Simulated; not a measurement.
## Single-point calculation of Ge$_{2}$H (part 2 of 2)

Continued. System: Ge$_{2}$H (slab, 3 atoms in the cell). Method: DFT PBE+D3(BJ), scalar-relativistic, plane waves, PAW, PAW set soft_1, spin-polarised; cutoff 420 eV, 9×9×1 k-mesh, Gaussian smearing of 0.1 eV, collinear spins.

Geometry of the input (Å; fractional positions):
```
4.0227  0.0000  0.0000
-2.0113  3.4838  0.0000
0.0000  0.0000  17.6843
Ge 0.3333  0.6667  0.2649
Ge 0.6667  0.3333  0.2262
H  1.0000  0.0000  0.3039
```

```
at 3 of the mixer's solves, the last at iteration 14, it left a direction of its history that read negative out of its fit and stepped the other way along it
WARN: the starting moments were not kept: the SCF closed with an absolute magnetisation of 1.2e-5 μB, where they sum to 1 μB in size (1 site). That is at most 0.1 of that sum. Measured as dr2_m measures the in/out step, that magnetisation stands 1.5e-11 eV from none, at or under the dr2_threshold of 1.0e-7 eV: it is no larger than a step whose dr2_m would equal this threshold. The system may hold no moment; this SCF shows only that its start led to no more than that. To try another start: raise the starting moments (crystal.atoms[].spin, magnetization.per_species, magnetization.initial_magnetization, or on a non-collinear deck that types none of these the spinor_matrix: blocks that start its atoms; where the total moment is fixed, keep their sum and leave initial_magnetization as it is; typed ones take the place of any that the run laid by itself, positive ones on a crystal's lanthanoids without a Hubbard term where scf.initial_density.shell_occupations: [] is typed) or, if the notice of its spin-set hold's release reads "site moments contracting" or "site moments show no strong build", lengthen the hold (scf.mixing.spin_hold: { on: { confirm: 4 } }). Each may lead to a state that holds a moment. A second SCF, from the converged charge density, with the starting moments and any scf.initial_density.shell_occupations laid on it anew, would have followed, and was not run: the deck does not ask for one (magnetization.retry_lost_moments is false, the default). To let it run, set magnetization.retry_lost_moments: true and run the deck again, where that key's refused combinations let it; where memory then withholds it, that run's warning says so.
WARN: The input density's exchange-correlation potential varies sharply where the density is thin. Do not read a vacuum level from v_tot or v_xc, or from such a field of the output density. On a cell that repeats whose density bears no net charge and no dipole along the vacuum's axis use v_es (v_loc + v_h of the components); under efield.dipole_correction with no amplitude use v_es + v_field, which holds any external_charges[].barrier, or the levels of the report's work_function block, which leave it out; under a non-zero efield.amplitude the vacuum is tilted and has no level; on a cell that repeats and bears such a dipole with no correction it is tilted too, and efield.dipole_correction with no amplitude gives each side of its ramp a level where efield: is served; in a cell that repeats whose density bears a net charge (total_charge, or a fill off its count) it is curved and has none; of a slab under crystal.periodic whose density bears no net charge use v_es, which has a level on each side, short of where the two are joined; of another it falls or rises all the way out and has none; of a slab beside external_charges read slab_vacuum_level instead, which it has where they leave it neutral. The grid or the basis barely resolves most such structure, and the values can differ between equally converged runs; as a rule a tighter scf.convergence.dr2_threshold does not remove it. Where the density itself ripples (under the LDA too) a higher basis.ecutwfc lessens it. The files hold the spikes' plane waves up to the density's cutoff. Files: v_tot and the like, and their columns of v_z.tsv (output.write_potential); v_xc and the like, and their columns of v_comp_z.tsv (output.write_potential_components); where files of the output density stand in their place, no point of their own thin density is over the threshold below, and this is of outcome.potential() and, of a run that writes arrays (npy), the arrays of these names. Measured: with its Gaussian average of σ = 0.25 Å subtracted twice, the exchange-correlation potential is over 0.1 eV at 2 of the grid points where the equally averaged density (valence and model cores) is under 1e-3 e/Å³, and 0.224 eV at the most among them, at an averaged density of 6.1e-9 e/Å³. See output.write_potential in the manual, Limitations
SCF converged after 24 iterations
Magnetization: -0.0000 μB (14.5000 up, 14.5000 down)
Absolute magnetization: 0.0000 μB (∫|ρ↑−ρ↓|, with the PAW one-centre terms)
Spin contamination: 0.0000 ħ² per cell (⟨S²⟩ above its minimum at these occupations)
Per-site moments (μB) at R_I (Å): [(-2.4746808534684237e-6, 0.9987461982840151), (8.783699125562547e-7, 0.9987461982840151), (-5.312198349771939e-7, 0.9994178135223453)]
Free energy (F): -8603.505231 eV
Harris-Foulkes:  -8603.505231 eV  (|F-HF|=8.55e-11)
Internal energy: -8603.499457 eV  (E = F + TS)
E sigma→0 (E₀):  -8603.502344 eV
Entropy (-TS):   -0.005774 eV (-1.925 meV/atom)
Fermi energy:    -2.120231 eV
Dipole field:    D = -0.032401 V/Å  (p = -0.044376 e·Å, saw-weighted, corrected)
Work function:   Φ+ = 4.8204 eV   Φ− = 4.2474 eV
Levels:          The Fermi level and band energies are counted from a zero that moves with the ramp; work functions are not
--- Per-component energies (eV) ---
  E_band       = -595.914426
  E_kinetic    = 194.703351
  E_local      = -16701.003938  (includes V_loc(G=0)·N_el)
  E_nonlocal   = 431.426779
  E_hartree    = 8095.871850
  E_xc         = -150.481162
  E_vxc        = -139.073634  (∫ρ·V_xc dr)
  E_paw        = -4021.441596  (= ΣΔE_a)
  E_vpaw       = -573.420639  (= ΣTr[D̂ρ^β])
  E_aug_tail   = -0.000689  (compensation charges beyond the density's cutoff)
  E_efield     = 0.000719  (sawtooth field / dipole correction)
  E_vefield    = -0.289294  (∫n·V_field dr)
  E_ewald      = 3547.842049
  E_disp       = -0.416821  (pairwise vdW)
  E_smearing   = -0.005774  (= −TS)
  E_closure    = -0.000000  (closes the sum)
  Σ components = -8603.505231   (vs F -8603.505231, Δ=0.00e0)
--- Forces (eV/Å), atoms counted from 1 ---
  atom   1  Ge     0.00000000     0.00000000     0.53733709
  atom   2  Ge     0.00000000     0.00000000    -0.27213140
  atom   3  H     -0.00000000     0.00000000    -0.26520502
  max |Σ_I F_I| component: 6.69e-7 eV/Å
--- Band table (eV; the first three rows and the last of 24) ---
  k-point 0 ↑: bands = ["-26.8146", "-26.8146", "-26.7891", "-26.7565", "-26.7565", "-26.5607", "-26.4977", "-26.4977", "-26.4792", "-26.4792", "-13.8101", "-6.4617", "-2.7281", "-2.7281", "-2.2270", "-1.0047", "0.6170", "1.3284", "1.3284"]
  k-point 1 ↑: bands = ["-26.8186", "-26.8175", "-26.7920", "-26.7535", "-26.7504", "-26.5580", "-26.5075", "-26.5074", "-26.4712", "-26.4681", "-13.6685", "-6.4591", "-4.2462", "-3.0222", "-1.7946", "-0.3786", "0.3536", "1.8581", "2.1354"]
  k-point 2 ↑: bands = ["-26.8253", "-26.8230", "-26.7971", "-26.7480", "-26.7421", "-26.5502", "-26.5193", "-26.5190", "-26.4636", "-26.4523", "-13.2477", "-7.0115", "-5.2643", "-3.5862", "-2.3629", "-0.0648", "1.2373", "2.3483", "2.8811"]
  k-point 11 ↓: bands = ["-26.8496", "-26.8232", "-26.8071", "-26.7483", "-26.7104", "-26.5386", "-26.5317", "-26.5099", "-26.5081", "-26.4028", "-10.5857", "-10.4969", "-7.4117", "-2.3789", "-2.2307", "-1.7421", "3.4826", "3.8849", "3.9541"]
--- Löwdin populations: 3 sites ---
  site symbol       q [e]    m [muB]
     0     Ge     14.0056    -0.0000
     1     Ge     13.8733     0.0000
     2      H      1.0167    -0.0000
  spilling = 0.003598 (of n_electrons = 29.000000)
```

File populations.tsv
```
# site	symbol	l	j	q_up	q_dn
# orbitals = lowdin
# n_electrons = 29.000000
# spilling = 0.003598
0	Ge	0_4S	-	0.749016	0.749017
0	Ge	1_4P	-	1.257389	1.257396
0	Ge	2_3D	-	4.996382	4.996382
1	Ge	0_4S	-	0.777251	0.777250
1	Ge	1_4P	-	1.162753	1.162750
1	Ge	2_3D	-	4.996669	4.996669
2	H	0_1S	-	0.508366	0.508366
```

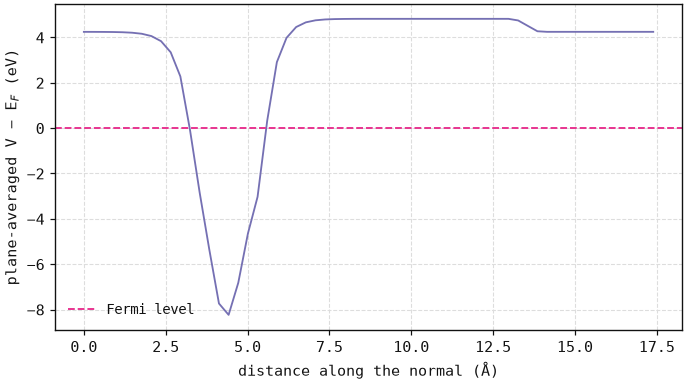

*Plane average of the electrostatic potential energy of an electron across the cell, from the Fermi level.*

The vacuum level lies 4.82 eV above the Fermi level on the upper side and 4.25 eV on the lower.

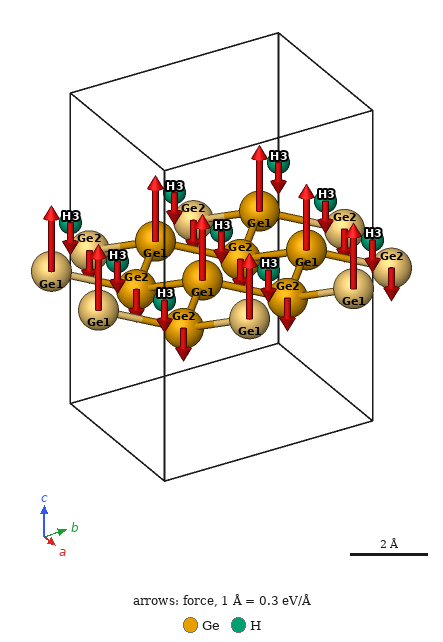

*Forces on the atoms as red arrows (ball-and-stick view of the 2 × 2 repeat of the cell, with the vacuum cut short, seen slightly off an axis; neighbours outside the cell are drawn fainter; atoms are numbered from 1 in the order of the input).*

The largest act on Ge1 (0.54 eV/Å); Ge2 (0.27 eV/Å); H3 (0.27 eV/Å). The geometry is not a stationary point of this energy.

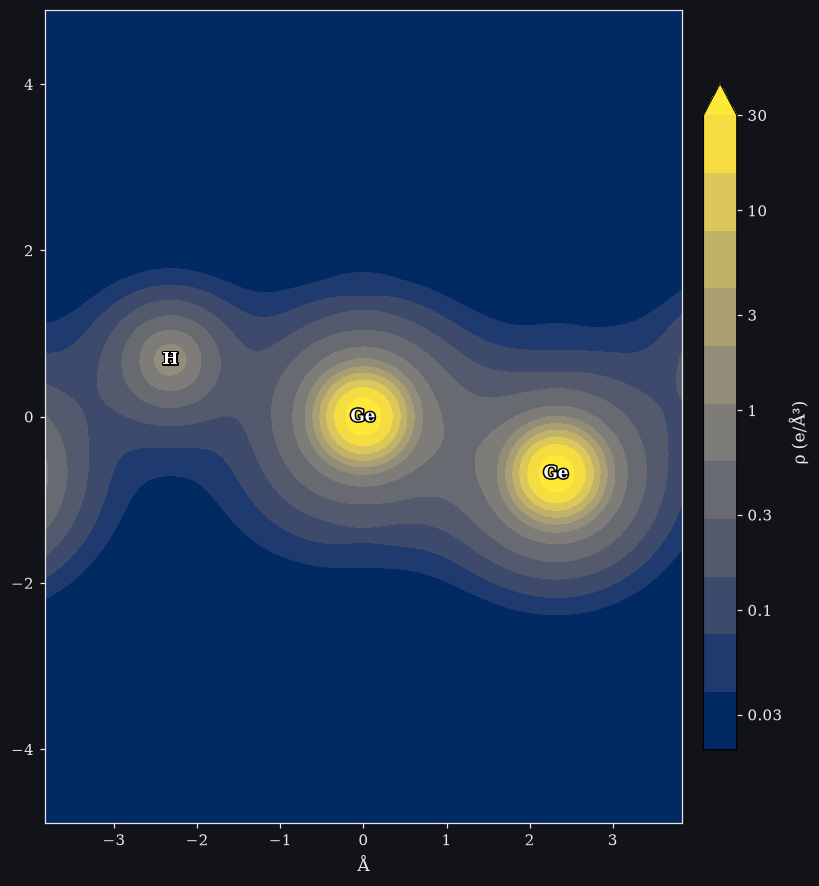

*Valence pseudo-density on the (110) plane of the calculation cell, a cut from vacuum to vacuum.*

Atoms in the plane: Ge and H. Ge–Ge (2.42 Å): ρ at the midpoint is about 0.5 e/Å³. Ge–H (2.42 Å): ρ at the midpoint is about 0.23 e/Å³, with its minimum of 0.19 e/Å³ about 1.5 Å from Ge. The density dies away to nearly zero in the vacuum. The fields are those of the smooth PAW valence density.

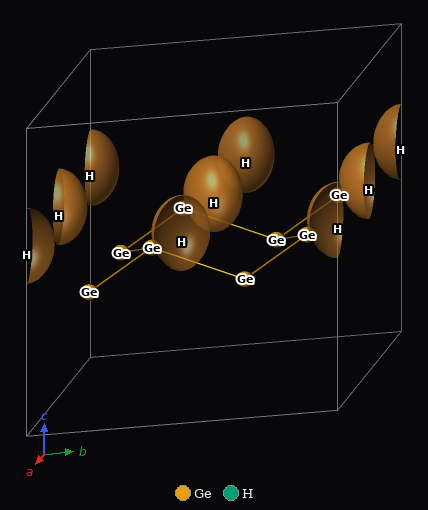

*Isosurface of the electron localisation function at 0.75 (orange), seen slightly off an axis. Only the valence region is drawn (cores and ρ < 0.01 e/Å³ removed). Sticks mark near contacts.*

The ELF exceeds this value in one region around a hydrogen nucleus, counted in one cell of 3 atoms. Along the contacts the grid gives the following. Ge–Ge (2.42 Å): the ELF peaks at about 0.70 between the atoms.

Key numbers

| quantity | value |
| --- | --- |
| outcome | converged |
| electrons treated | 29 |
| free energy | −8603.5052 eV |
| work function, top face | 4.82 eV |
| work function, bottom face | 4.25 eV |
| Fermi energy | −2.120 eV |
| gap on the k-point mesh | none (metallic) |
| net moment of the cell | 0.00 μB |
| integrated absolute moment | 0.00 μB |
| work function (upper face) | 4.82 eV |
| largest force (length of the vector) | 0.537 eV/Å |
| hardware | 1 thread of Intel Xeon @ 2.50GHz (Skylake/Cascade Lake), 189 GiB of memory available, shared host |
| wall time | 49 s |
| peak memory | 0.47 GiB |

The program warns: starting moments were lost or changed; the exchange-correlation potential is rough where the density is thin.
